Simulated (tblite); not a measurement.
**Run report: C$_{7}$H$_{6}$N$_{2}$Se$_{2}$, frequency calculation**

The run: frequency calculation of C$_{7}$H$_{6}$N$_{2}$Se$_{2}$. Method and program: GFN2-xTB harmonic vibrations, gas phase (tblite 0.8.0).

It belongs to a series of runs on one base structure; here: H replaced by SeCH3.

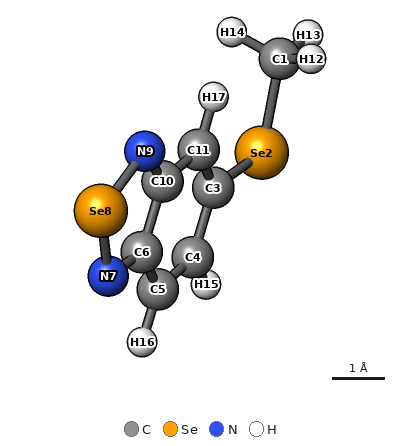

*The input geometry (ball-and-stick view, seen at a tilt; atoms are numbered from 1 in the order of the input).*

Input file
```
{"job": {"kind": "ir", "xc": "GFN2-xTB", "basis": "xTB"}, "charge": 0, "multiplicity": 1}
C     -3.180037    -0.699314    -0.442568
Se    -2.324947     1.044354    -0.602358
C     -0.509962     0.623706    -0.205135
C      0.385440     1.727970    -0.238230
C      1.710665     1.582953     0.026264
C      2.201756     0.296488     0.341726
N      3.461085    -0.005638     0.623894
Se     3.573446    -1.724021     0.945786
N      1.859630    -1.986815     0.680768
C      1.291827    -0.824601     0.374340
C     -0.074719    -0.638076     0.094813
H     -3.057339    -1.075907     0.570001
H     -4.235385    -0.547646    -0.654805
H     -2.751463    -1.384377    -1.170079
H     -0.022157     2.700405    -0.481649
H      2.394034     2.416649     0.000485
H     -0.728871    -1.494101     0.126837
```

The first line tells a small driver script what to run in tblite; the rest is the geometry in Å.

Machine: 1 CPU thread, shared host.

Launch command:
```bash
OMP_NUM_THREADS=1 python <driver script> task.json out
```

Output
```
mode    cm-1     km/mol
  1      44.6      2.37
  2      75.1      0.07
  3     125.9      1.15
  4     182.9      1.22
  5     196.2      1.04
  6     218.5      1.56
  7     222.0      1.11
  8     273.7      1.43
  9     359.3     13.12
 10     361.6      9.85
 11     414.0      0.73
 12     464.6     13.53
 13     544.1      2.12
 14     573.3     21.28
 15     577.9      0.46
 16     613.2      5.72
 17     705.4     56.30
 18     714.6      0.93
 19     763.1     97.54
 20     792.6     42.20
 21     843.1      0.63
 22     843.6      0.01
 23     870.1     31.42
 24     874.4      8.78
 25     883.2     15.15
 26     908.0      0.35
 27    1043.3     49.38
 28    1142.7      7.53
 29    1209.5      6.24
 30    1263.8     51.92
 31    1281.8      7.10
 32    1321.8      9.26
 33    1335.6      3.19
 34    1419.7     15.05
 35    1432.7      4.92
 36    1433.3      5.82
 37    1469.2     20.22
 38    1507.3      2.89
 39    1574.0    114.27
 40    3003.8      2.32
 41    3015.6      9.01
 42    3028.6      4.96
 43    3058.2     11.94
 44    3105.2     12.51
 45    3107.5      7.68
```

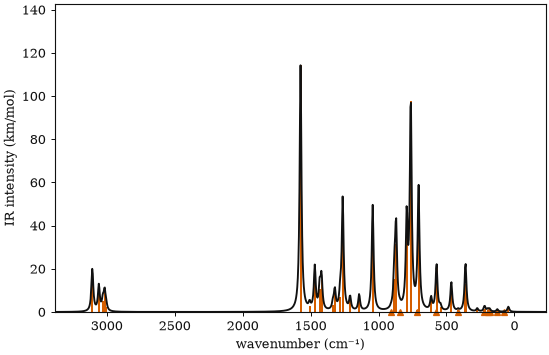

*Harmonic infrared spectrum, unscaled: sticks (degenerate modes added up, dark ones marked on the axis) with a Lorentzian envelope of 16 cm⁻¹ full width, scaled to the tallest stick.*

45 modes from 45 to 3108 cm⁻¹, none imaginary. The strongest line is at 1574 cm⁻¹ (114 km/mol).

Key numbers

```tsv
quantity	value
outcome	converged
total energy	−822.4163 eV
zero-point energy	70.3330 kcal/mol
wall time	0.74 s
peak memory	0.17 GiB
```

Hardware used: one thread of Arm Neoverse V2. The machine was shared with other jobs.
